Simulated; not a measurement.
## Geometry relaxation, with input and output: C2H11NSi (part 2 of 2)

Continued. System: C2H11NSi. Method: RKS PBE0-D4/def2-TZVP. The geometry is a transition state displaced along its imaginary mode. The reaction was set up to form Si1–H9 and N2–H8 and to break Si1–N2 and H8–H9 (atoms counted from 1 in the order of the input); sticks are drawn by distance alone.

Geometry of the input (Å):
```
Si 0.6894  1.2151  0.5878
N  -0.0502  -0.2953  -0.0541
C  0.1174  -0.5037  -1.4692
C  -1.3564  -0.6048  0.4674
H  -0.2102  2.1950  -0.0468
H  0.5423  1.4462  2.0568
H  2.0525  1.5483  0.0751
H  1.1341  -0.7333  0.8269
H  1.6866  -0.4903  1.2603
H  -0.2604  -1.4888  -1.7630
H  -0.4113  0.2585  -2.0526
H  1.1811  -0.4653  -1.7317
H  -1.6910  -1.5867  0.1166
H  -2.0974  0.1428  0.1635
H  -1.3263  -0.6374  1.5627
```

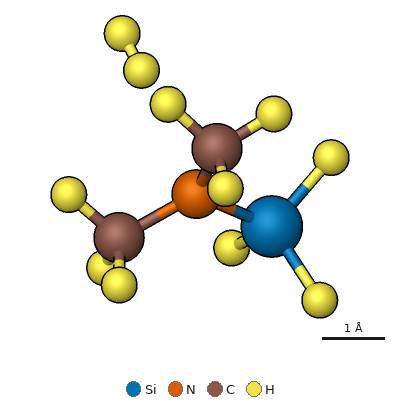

*The geometry at step 17 of the log (ball-and-stick view, seen at a tilt).*

Trajectory as extended XYZ, continued
```
15
Properties=species:S:1:pos:R:3:forces:R:3 step=8 energy=-11614.28390
Si    0.4760    1.4309    0.4371    0.0837   0.0014   0.0535
N    -0.2178   -0.0268   -0.1671    0.0640   0.0644   0.0512
C     0.0082   -0.4064   -1.5431   -0.0784  -0.0161   0.0709
C    -1.4625   -0.5072    0.3882    0.0485  -0.0089  -0.0947
H    -0.1804    2.7040    0.0006   -0.0544  -0.0413  -0.0381
H     0.3913    1.3945    1.9240    0.0293  -0.0206  -0.0635
H     1.8862    1.4961   -0.0388   -0.0516  -0.0289   0.0467
H     1.8349   -1.2729    1.3317    0.0015   0.0108   0.0018
H     2.4296   -1.3287    1.7820   -0.0063  -0.0188  -0.0058
H    -0.0253   -1.4971   -1.6571   -0.0120   0.0174   0.0485
H    -0.7411    0.0207   -2.2257    0.0023  -0.0075  -0.0521
H     0.9957   -0.0726   -1.8677    0.0040   0.0197  -0.0228
H    -1.5262   -1.6001    0.3143    0.0418   0.0228  -0.0226
H    -2.3411   -0.0890   -0.1246   -0.0495  -0.0114   0.0150
H    -1.5276   -0.2453    1.4461   -0.0230   0.0170   0.0122
15
Properties=species:S:1:pos:R:3:forces:R:3 step=9 energy=-11614.28769
Si    0.4820    1.4615    0.4420   -0.0766   0.0443  -0.0477
N    -0.2283    0.0233   -0.1724   -0.0402  -0.1918  -0.0464
C     0.0047   -0.3998   -1.5343    0.0228   0.0459   0.0558
C    -1.4553   -0.4999    0.3830    0.0553   0.0511   0.0114
H    -0.2030    2.7125   -0.0144    0.0524   0.0333   0.0382
H     0.4082    1.4185    1.9260   -0.0076   0.0019  -0.0054
H     1.8931    1.5188   -0.0220   -0.0112   0.0018  -0.0074
H     1.8232   -1.2868    1.3223    0.0109   0.0049   0.0086
H     2.4125   -1.4178    1.7646   -0.0217  -0.0082  -0.0170
H    -0.0119   -1.4946   -1.5979    0.0003  -0.0026  -0.0066
H    -0.7492   -0.0151   -2.2381   -0.0111  -0.0048   0.0148
H     0.9852   -0.0637   -1.8786    0.0080   0.0150   0.0094
H    -1.4661   -1.5942    0.3114   -0.0049  -0.0044   0.0012
H    -2.3533   -0.1250   -0.1315    0.0118  -0.0031  -0.0143
H    -1.5417   -0.2374    1.4397    0.0119   0.0166   0.0054
15
Properties=species:S:1:pos:R:3:forces:R:3 step=10 energy=-11614.29047
Si    0.4533    1.4966    0.4226    0.0105  -0.1115   0.0026
N    -0.2069    0.0144   -0.1567   -0.0436   0.0089  -0.0312
C     0.0189   -0.3964   -1.5231    0.0072   0.0059   0.0226
C    -1.4409   -0.4966    0.3941    0.0245   0.0079   0.0002
H    -0.2544    2.7232   -0.0545   -0.0073   0.0474  -0.0023
H     0.3790    1.4767    1.9072   -0.0094   0.0134  -0.0083
H     1.8635    1.5765   -0.0405   -0.0102   0.0131  -0.0058
H     1.8368   -1.3514    1.3292   -0.0657   0.0333  -0.0483
H     2.4134   -1.5508    1.7581    0.0501  -0.0275   0.0368
H     0.0010   -1.4906   -1.5954    0.0140   0.0017  -0.0060
H    -0.7386   -0.0080   -2.2219   -0.0040   0.0009   0.0248
H     0.9979   -0.0559   -1.8675    0.0084   0.0015   0.0021
H    -1.4602   -1.5908    0.3234   -0.0020   0.0000   0.0152
H    -2.3353   -0.1175   -0.1249    0.0229   0.0031  -0.0102
H    -1.5277   -0.2294    1.4495    0.0045   0.0019   0.0078
15
Properties=species:S:1:pos:R:3:forces:R:3 step=11 energy=-11614.28925 accepted=F
Si    0.4499    1.5060    0.4205   -0.0066  -0.0339  -0.0025
N    -0.2006    0.0172   -0.1519   -0.0361   0.0367  -0.0247
C     0.0300   -0.3993   -1.5153    0.0615   0.0115  -0.0270
C    -1.4302   -0.4993    0.4024   -0.0093   0.0064   0.0683
H    -0.2562    2.7364   -0.0546   -0.0187   0.0039  -0.0149
H     0.3699    1.4961    1.9041    0.0069  -0.0062   0.0063
H     1.8573    1.5961   -0.0468    0.0101  -0.0051   0.0034
H     1.8060   -1.3087    1.3078    0.3405  -0.2081   0.2487
H     2.3627   -1.6331    1.7152   -0.3579   0.2077  -0.2619
H     0.0363   -1.4951   -1.5808    0.0135   0.0364  -0.0017
H    -0.7402   -0.0316   -2.2130    0.0298  -0.0104   0.0373
H     1.0026   -0.0377   -1.8653   -0.0813  -0.0359   0.0231
H    -1.4365   -1.5960    0.3534    0.0001   0.0371   0.0161
H    -2.3259   -0.1401   -0.1304    0.0448  -0.0093   0.0184
H    -1.5250   -0.2109    1.4546    0.0026  -0.0306  -0.0889
15
Properties=species:S:1:pos:R:3:forces:R:3 step=12 energy=-11614.29273
Si    0.4553    1.4952    0.4240   -0.0040  -0.0067  -0.0014
N    -0.2045    0.0147   -0.1549   -0.0115   0.0052  -0.0091
C     0.0265   -0.3993   -1.5188   -0.0121   0.0023   0.0398
C    -1.4344   -0.4993    0.4000    0.0355   0.0059  -0.0225
H    -0.2482    2.7292   -0.0488   -0.0018   0.0003  -0.0018
H     0.3772    1.4795    1.9078    0.0017  -0.0012   0.0031
H     1.8637    1.5796   -0.0420    0.0038  -0.0007   0.0002
H     1.8032   -1.3269    1.3048    0.0321  -0.0089   0.0240
H     2.3743   -1.5656    1.7276   -0.0459   0.0105  -0.0344
H     0.0256   -1.4931   -1.5883    0.0067  -0.0210  -0.0014
H    -0.7383   -0.0237   -2.2149   -0.0177   0.0056  -0.0116
H     0.9991   -0.0454   -1.8650    0.0312   0.0131  -0.0111
H    -1.4467   -1.5939    0.3453    0.0014  -0.0215   0.0055
H    -2.3275   -0.1324   -0.1275   -0.0164   0.0058  -0.0137
H    -1.5253   -0.2184    1.4505   -0.0029   0.0111   0.0344
15
Properties=species:S:1:pos:R:3:forces:R:3 step=13 energy=-11614.29439
Si    0.4550    1.5052    0.4246    0.0071   0.0267   0.0040
N    -0.1973    0.0207   -0.1491   -0.0090  -0.0005  -0.0076
C     0.0411   -0.4025   -1.5084    0.0027  -0.0063  -0.0047
C    -1.4204   -0.5024    0.4109   -0.0040  -0.0071   0.0041
H    -0.2515    2.7379   -0.0509    0.0035  -0.0200   0.0039
H     0.3787    1.4917    1.9085   -0.0033   0.0032   0.0047
H     1.8635    1.5925   -0.0405    0.0049   0.0026  -0.0034
H     1.7444   -1.3032    1.2612    0.1515  -0.0849   0.1110
H     2.3025   -1.6031    1.6709   -0.1617   0.0801  -0.1191
H     0.0643   -1.4981   -1.5682    0.0023   0.0219   0.0022
H    -0.7343   -0.0490   -2.2062    0.0177  -0.0116   0.0067
H     1.0067   -0.0301   -1.8598   -0.0216  -0.0075   0.0026
H    -1.4168   -1.5994    0.3769    0.0014   0.0222   0.0032
H    -2.3169   -0.1572   -0.1278    0.0117  -0.0122   0.0146
H    -1.5191   -0.2029    1.4574   -0.0032  -0.0066  -0.0221
15
Properties=species:S:1:pos:R:3:forces:R:3 step=14 energy=-11614.29614
Si    0.4533    1.5210    0.4238   -0.0139   0.0173  -0.0048
N    -0.1875    0.0277   -0.1415   -0.0136   0.0153  -0.0109
C     0.0555   -0.4044   -1.4969    0.0039  -0.0079  -0.0101
C    -1.4052   -0.5041    0.4217   -0.0086  -0.0084   0.0064
H    -0.2644    2.7434   -0.0591    0.0022  -0.0092  -0.0020
H     0.3732    1.5179    1.9075    0.0061  -0.0034   0.0042
H     1.8606    1.6184   -0.0433    0.0042  -0.0017   0.0029
H     1.6924   -1.3151    1.2210    0.1313  -0.0796   0.0959
H     2.2411   -1.6412    1.6222   -0.1370   0.0722  -0.1006
H     0.0924   -1.5001   -1.5465    0.0040   0.0159   0.0000
H    -0.7241   -0.0677   -2.1983    0.0156  -0.0075   0.0147
H     1.0159   -0.0234   -1.8526   -0.0126  -0.0061   0.0023
H    -1.3882   -1.6011    0.3983    0.0004   0.0157   0.0048
H    -2.3055   -0.1757   -0.1213    0.0188  -0.0073   0.0106
H    -1.5097   -0.1957    1.4648   -0.0008  -0.0053  -0.0136
15
Properties=species:S:1:pos:R:3:forces:R:3 step=15 energy=-11614.29908
Si    0.4359    1.5704    0.4143    0.0097  -0.0445  -0.0095
N    -0.1719    0.0537   -0.1278   -0.0203   0.0206  -0.0122
C     0.0889   -0.4048   -1.4713   -0.0121  -0.0055  -0.0164
C    -1.3722   -0.5047    0.4470   -0.0188  -0.0072  -0.0082
H    -0.3050    2.7692   -0.0911    0.0014  -0.0064   0.0108
H     0.3624    1.5840    1.8986   -0.0178   0.0109  -0.0022
H     1.8433    1.6861   -0.0490   -0.0017   0.0065  -0.0112
H     1.5905   -1.3856    1.1396    0.0894  -0.0473   0.0658
H     2.1194   -1.7583    1.5234   -0.0877   0.0413  -0.0647
H     0.1604   -1.5002   -1.4932    0.0030   0.0309   0.0026
H    -0.6989   -0.1107   -2.1834    0.0250  -0.0111   0.0282
H     1.0376   -0.0029   -1.8347   -0.0062  -0.0043   0.0027
H    -1.3192   -1.6014    0.4494    0.0012   0.0306   0.0047
H    -2.2825   -0.2190   -0.1042    0.0340  -0.0106   0.0159
H    -1.4888   -0.1756    1.4822    0.0007  -0.0041  -0.0064
15
Properties=species:S:1:pos:R:3:forces:R:3 step=16 energy=-11614.30009
Si    0.4212    1.6095    0.4032   -0.0390  -0.0329  -0.0156
N    -0.1635    0.0774   -0.1210   -0.0025   0.0098  -0.0029
C     0.1128   -0.4022   -1.4539   -0.0158  -0.0147  -0.0114
C    -1.3485   -0.5014    0.4655   -0.0141  -0.0131  -0.0130
H    -0.3412    2.7899   -0.1128    0.0065  -0.0019  -0.0054
H     0.3360    1.6450    1.8870    0.0112  -0.0056  -0.0050
H     1.8255    1.7455   -0.0652   -0.0068  -0.0017   0.0065
H     1.5497   -1.4278    1.1064    0.2405  -0.2349   0.1710
H     2.0291   -1.9099    1.4466   -0.2437   0.2311  -0.1736
H     0.2144   -1.4960   -1.4525   -0.0003   0.0450   0.0023
H    -0.6811   -0.1447   -2.1734    0.0320  -0.0098   0.0346
H     1.0514    0.0175   -1.8234   -0.0081  -0.0040  -0.0015
H    -1.2656   -1.5965    0.4914    0.0006   0.0450   0.0016
H    -2.2660   -0.2523   -0.0918    0.0425  -0.0089   0.0209
H    -1.4741   -0.1539    1.4936   -0.0029  -0.0033  -0.0084
15
Properties=species:S:1:pos:R:3:forces:R:3 step=17 energy=-11614.30254
Si    0.4177    1.6129    0.4022   -0.0046  -0.0262  -0.0131
N    -0.1609    0.0780   -0.1184   -0.0084   0.0168  -0.0044
C     0.1165   -0.4022   -1.4506   -0.0090  -0.0102  -0.0096
C    -1.3449   -0.5019    0.4682   -0.0112  -0.0111  -0.0071
H    -0.3449    2.7911   -0.1190    0.0005  -0.0059   0.0056
H     0.3382    1.6486    1.8861   -0.0053   0.0042  -0.0039
H     1.8222    1.7504   -0.0646   -0.0021   0.0016  -0.0012
H     1.5477   -1.4233    1.1050    0.0782  -0.0865   0.0551
H     2.0057   -1.9258    1.4279   -0.0805   0.0790  -0.0573
H     0.2230   -1.4951   -1.4476    0.0012   0.0285   0.0022
H    -0.6790   -0.1493   -2.1692    0.0211  -0.0063   0.0230
H     1.0527    0.0212   -1.8216   -0.0056  -0.0031  -0.0011
H    -1.2590   -1.5961    0.4981    0.0007   0.0283   0.0027
H    -2.2616   -0.2572   -0.0915    0.0278  -0.0060   0.0139
H    -1.4733   -0.1511    1.4948   -0.0027  -0.0031  -0.0049
15
Properties=species:S:1:pos:R:3:forces:R:3 step=18 energy=-11614.30331
Si    0.4159    1.6193    0.4003   -0.0163   0.0082  -0.0065
N    -0.1607    0.0850   -0.1178    0.0536   0.0472   0.0386
C     0.1239   -0.3996   -1.4458   -0.0192  -0.0103   0.0013
C    -1.3387   -0.4992    0.4741   -0.0079  -0.0085  -0.0183
H    -0.3521    2.7922   -0.1228    0.0011   0.0129  -0.0005
H     0.3344    1.6604    1.8834    0.0006   0.0002   0.0093
H     1.8193    1.7619   -0.0668    0.0067  -0.0003  -0.0028
H     1.5340   -1.4417    1.0934    0.0014  -0.0027   0.0010
H     1.9746   -1.9630    1.4019   -0.0041  -0.0040  -0.0034
H     0.2528   -1.4886   -1.4343    0.0034  -0.0199  -0.0090
H    -0.6798   -0.1680   -2.1602   -0.0086  -0.0043  -0.0205
H     1.0487    0.0396   -1.8268   -0.0031   0.0025   0.0186
H    -1.2390   -1.5902    0.5239   -0.0057  -0.0204   0.0038
H    -2.2522   -0.2751   -0.0961   -0.0213  -0.0056  -0.0033
H    -1.4810   -0.1328    1.4934    0.0195   0.0048  -0.0084
15
Properties=species:S:1:pos:R:3:forces:R:3 step=19 energy=-11614.30465
Si    0.4034    1.6477    0.3926   -0.0010   0.0067   0.0004
N    -0.1524    0.1008   -0.1106    0.0199   0.0104   0.0122
C     0.1409   -0.3978   -1.4318   -0.0068  -0.0067  -0.0150
C    -1.3207   -0.4975    0.4869   -0.0198  -0.0075  -0.0017
H    -0.3760    2.8090   -0.1406   -0.0012   0.0003  -0.0012
H     0.3215    1.7015    1.8756   -0.0032  -0.0002   0.0029
H     1.8059    1.8023   -0.0744    0.0013   0.0002  -0.0037
H     1.4942   -1.4944    1.0606    0.0090  -0.0027   0.0067
H     1.9108   -2.0464    1.3489   -0.0103   0.0008  -0.0077
H     0.2926   -1.4846   -1.4057   -0.0030   0.0101  -0.0023
H    -0.6674   -0.1927   -2.1503    0.0100  -0.0063   0.0042
H     1.0570    0.0554   -1.8179   -0.0062  -0.0047   0.0073
H    -1.2008   -1.5864    0.5548   -0.0033   0.0101  -0.0018
H    -2.2382   -0.2998   -0.0883    0.0075  -0.0068   0.0081
H    -1.4708   -0.1170    1.5000    0.0069  -0.0035  -0.0085
15
Properties=species:S:1:pos:R:3:forces:R:3 step=20 energy=-11614.30382 accepted=F
Si    0.3869    1.6877    0.3818   -0.0149   0.0048  -0.0048
N    -0.1393    0.1232   -0.0997   -0.0099  -0.0447  -0.0129
C     0.1671   -0.3951   -1.4109    0.0013  -0.0075  -0.0281
C    -1.2935   -0.4946    0.5068   -0.0282  -0.0095   0.0099
H    -0.4131    2.8283   -0.1671    0.0049  -0.0126  -0.0015
H     0.2993    1.7617    1.8642    0.0053  -0.0040  -0.0067
H     1.7868    1.8617   -0.0877   -0.0069  -0.0014   0.0046
H     1.4458   -1.5555    1.0207    0.1369  -0.2251   0.0923
H     1.8024   -2.1792    1.2594   -0.1346   0.2288  -0.0904
H     0.3519   -1.4773   -1.3633   -0.0136   0.0513   0.0031
H    -0.6479   -0.2293   -2.1336    0.0355  -0.0037   0.0354
H     1.0693    0.0779   -1.8060   -0.0100  -0.0129  -0.0053
H    -1.1443   -1.5792    0.6014   -0.0031   0.0523  -0.0108
H    -2.2150   -0.3362   -0.0762    0.0443  -0.0030   0.0246
H    -1.4565   -0.0940    1.5102   -0.0071  -0.0128  -0.0094
15
Properties=species:S:1:pos:R:3:forces:R:3 step=21 energy=-11614.30508
Si    0.3951    1.6665    0.3870   -0.0127  -0.0028  -0.0048
N    -0.1448    0.1097   -0.1047   -0.0034  -0.0146  -0.0048
C     0.1524   -0.3969   -1.4225    0.0026   0.0039  -0.0025
C    -1.3084   -0.4963    0.4956   -0.0022   0.0038   0.0043
H    -0.3959    2.8164   -0.1548    0.0028  -0.0053  -0.0017
H     0.3090    1.7306    1.8698    0.0043  -0.0014  -0.0038
H     1.7962    1.8311   -0.0818   -0.0040   0.0003   0.0034
H     1.4821   -1.5153    1.0503    0.0661  -0.1032   0.0449
H     1.8603   -2.1134    1.3071   -0.0681   0.1022  -0.0465
H     0.3122   -1.4822   -1.3886   -0.0015   0.0070   0.0051
H    -0.6562   -0.2038   -2.1437    0.0042   0.0022   0.0071
H     1.0655    0.0601   -1.8100    0.0037  -0.0008  -0.0052
H    -1.1790   -1.5837    0.5694    0.0042   0.0074  -0.0025
H    -2.2281   -0.3109   -0.0798    0.0080   0.0027   0.0023
H    -1.4604   -0.1117    1.5065   -0.0042  -0.0013   0.0048
15
Properties=species:S:1:pos:R:3:forces:R:3 step=22 energy=-11614.30541
Si    0.3890    1.6768    0.3835    0.0095   0.0098   0.0021
N    -0.1402    0.1147   -0.1006    0.0042  -0.0097   0.0015
C     0.1611   -0.3957   -1.4156    0.0043  -0.0004  -0.0130
C    -1.2999   -0.4953    0.5023   -0.0127  -0.0022   0.0084
H    -0.4074    2.8198   -0.1649   -0.0007  -0.0068   0.0027
H     0.3057    1.7463    1.8659   -0.0060   0.0032   0.0000
H     1.7896    1.8474   -0.0840   -0.0002   0.0021  -0.0034
H     1.4657   -1.5353    1.0367    0.0321  -0.0506   0.0218
H     1.8251   -2.1487    1.2782   -0.0319   0.0504  -0.0216
H     0.3325   -1.4791   -1.3759   -0.0035   0.0100   0.0000
H    -0.6510   -0.2146   -2.1360    0.0075  -0.0014   0.0033
H     1.0689    0.0692   -1.8075   -0.0069  -0.0066   0.0020
H    -1.1617   -1.5810    0.5857   -0.0017   0.0101  -0.0025
H    -2.2190   -0.3216   -0.0778    0.0055  -0.0016   0.0062
H    -1.4582   -0.1031    1.5096    0.0004  -0.0063  -0.0073
15
Properties=species:S:1:pos:R:3:forces:R:3 step=23 energy=-11614.30556
Si    0.3886    1.6783    0.3826   -0.0130   0.0069  -0.0033
N    -0.1373    0.1138   -0.0988   -0.0001  -0.0081  -0.0019
C     0.1624   -0.3958   -1.4148    0.0022  -0.0001  -0.0028
C    -1.2984   -0.4951    0.5033   -0.0023   0.0001   0.0034
H    -0.4126    2.8171   -0.1673    0.0018  -0.0030  -0.0033
H     0.3004    1.7523    1.8646    0.0064  -0.0026  -0.0002
H     1.7881    1.8529   -0.0869   -0.0011  -0.0007   0.0040
H     1.4743   -1.5338    1.0433   -0.0055   0.0033  -0.0040
H     1.8161   -2.1599    1.2710    0.0045  -0.0055   0.0032
H     0.3286   -1.4798   -1.3764   -0.0016   0.0044   0.0017
H    -0.6480   -0.2102   -2.1359    0.0035   0.0014   0.0038
H     1.0726    0.0651   -1.8049    0.0012  -0.0011  -0.0027
H    -1.1630   -1.5813    0.5822    0.0011   0.0046  -0.0018
H    -2.2181   -0.3170   -0.0743    0.0048   0.0017   0.0024
H    -1.4537   -0.1066    1.5122   -0.0022  -0.0014   0.0015
15
Properties=species:S:1:pos:R:3:forces:R:3 step=24 energy=-11614.30565
Si    0.3852    1.6839    0.3806   -0.0079   0.0023  -0.0031
N    -0.1344    0.1158   -0.0965    0.0031  -0.0076   0.0018
C     0.1661   -0.3947   -1.4119   -0.0014   0.0006   0.0007
C    -1.2948   -0.4941    0.5062    0.0005   0.0010  -0.0015
H    -0.4206    2.8170   -0.1740    0.0011  -0.0003  -0.0010
H     0.2974    1.7615    1.8623    0.0035  -0.0006  -0.0009
H     1.7842    1.8625   -0.0889   -0.0008   0.0000   0.0026
H     1.4666   -1.5501    1.0365   -0.0068   0.0123  -0.0046
H     1.8085   -2.1757    1.2645    0.0067  -0.0124   0.0045
H     0.3326   -1.4785   -1.3722   -0.0005  -0.0008   0.0008
H    -0.6439   -0.2103   -2.1335   -0.0006   0.0019  -0.0004
H     1.0762    0.0659   -1.8023    0.0034   0.0014  -0.0012
H    -1.1581   -1.5799    0.5850    0.0007  -0.0007  -0.0008
H    -2.2147   -0.3171   -0.0711   -0.0006   0.0019  -0.0003
H    -1.4504   -0.1060    1.5151   -0.0004   0.0011   0.0035
15
Properties=species:S:1:pos:R:3:forces:R:3 step=25 energy=-11614.30569
Si    0.3825    1.6868    0.3789    0.0011  -0.0020  -0.0007
N    -0.1316    0.1155   -0.0943    0.0019  -0.0045   0.0023
C     0.1682   -0.3944   -1.4103   -0.0020   0.0021   0.0024
C    -1.2927   -0.4939    0.5078    0.0024   0.0023  -0.0028
H    -0.4267    2.8155   -0.1793   -0.0006   0.0002   0.0007
H     0.2959    1.7675    1.8606   -0.0016   0.0005  -0.0015
H     1.7813    1.8688   -0.0897   -0.0009   0.0000  -0.0008
H     1.4650   -1.5571    1.0350   -0.0027   0.0055  -0.0018
H     1.8044   -2.1852    1.2609    0.0027  -0.0053   0.0018
H     0.3317   -1.4785   -1.3714    0.0004  -0.0029   0.0007
H    -0.6408   -0.2070   -2.1322   -0.0027   0.0015  -0.0021
H     1.0798    0.0641   -1.7997    0.0038   0.0022  -0.0005
H    -1.1575   -1.5799    0.5838    0.0009  -0.0029   0.0000
H    -2.2128   -0.3140   -0.0682   -0.0029   0.0015  -0.0019
H    -1.4469   -0.1080    1.5178    0.0002   0.0019   0.0041
15
Properties=species:S:1:pos:R:3:forces:R:3 step=26 energy=-11614.30571
Si    0.3810    1.6884    0.3778    0.0008  -0.0011   0.0006
N    -0.1288    0.1146   -0.0922    0.0007  -0.0009   0.0014
C     0.1700   -0.3942   -1.4090   -0.0004   0.0013   0.0009
C    -1.2909   -0.4936    0.5092    0.0014   0.0014  -0.0010
H    -0.4316    2.8135   -0.1829   -0.0004   0.0003  -0.0003
H     0.2935    1.7721    1.8592   -0.0002   0.0001  -0.0006
H     1.7793    1.8734   -0.0912   -0.0005   0.0000  -0.0002
H     1.4635   -1.5618    1.0336    0.0008  -0.0006   0.0006
H     1.8009   -2.1918    1.2580   -0.0005   0.0008  -0.0003
H     0.3307   -1.4788   -1.3712    0.0004  -0.0014  -0.0005
H    -0.6384   -0.2038   -2.1308   -0.0013   0.0002  -0.0012
H     1.0829    0.0626   -1.7974    0.0009   0.0006   0.0003
H    -1.1575   -1.5801    0.5828   -0.0003  -0.0015   0.0004
H    -2.2110   -0.3108   -0.0661   -0.0017   0.0002  -0.0009
H    -1.4437   -0.1094    1.5201    0.0004   0.0006   0.0009
```

Results in brief

| quantity | value |
| --- | --- |
| outcome | converged |
| total energy | −11614.3057 eV |
| mean-field energy | −11614.0636 eV |
| dispersion energy | −0.2422 eV |
| SCF solution under orbital rotations | stable |
| largest force (length of the vector) at the end | 0.002 eV/Å |
| dipole moment | 0.99 D |
| wall time | 47 s (CPU time 5.4 min) |
| peak memory | 0.51 GiB |

Hardware: 8 threads of Arm Neoverse V1. The host was shared with other jobs. The program was a development build.
